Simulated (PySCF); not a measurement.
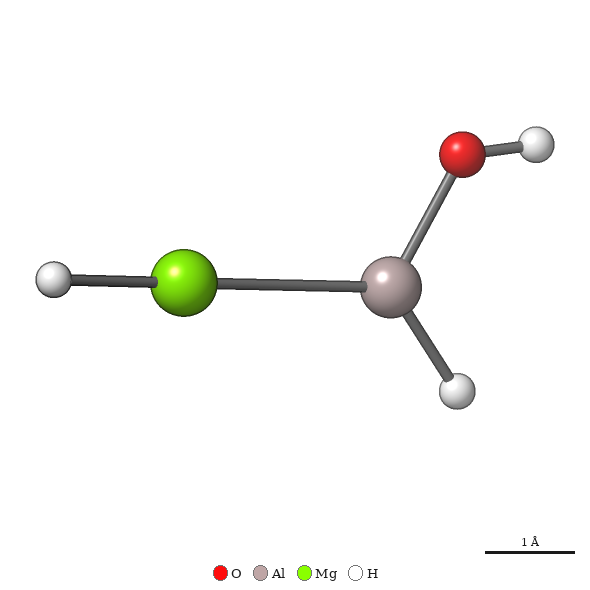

A ball-and-stick model of a molecule.

The computed structure is the end point of a PBE0-D4/def2-TZVP optimisation. No frequency run is at hand to confirm it as a minimum.

> Count the atoms of each element.

AlH₃MgO, 6 atoms: 1 aluminium, 3 hydrogen, 1 magnesium and 1 oxygen.

> Which point group does it belong to?

Cs.

Timing: the PBE-D4/def2-TZVPP run behind this (6 atoms in its input) took 12 s on 2 threads of virtual AMD Turin. The host was shared, so the time is rough.
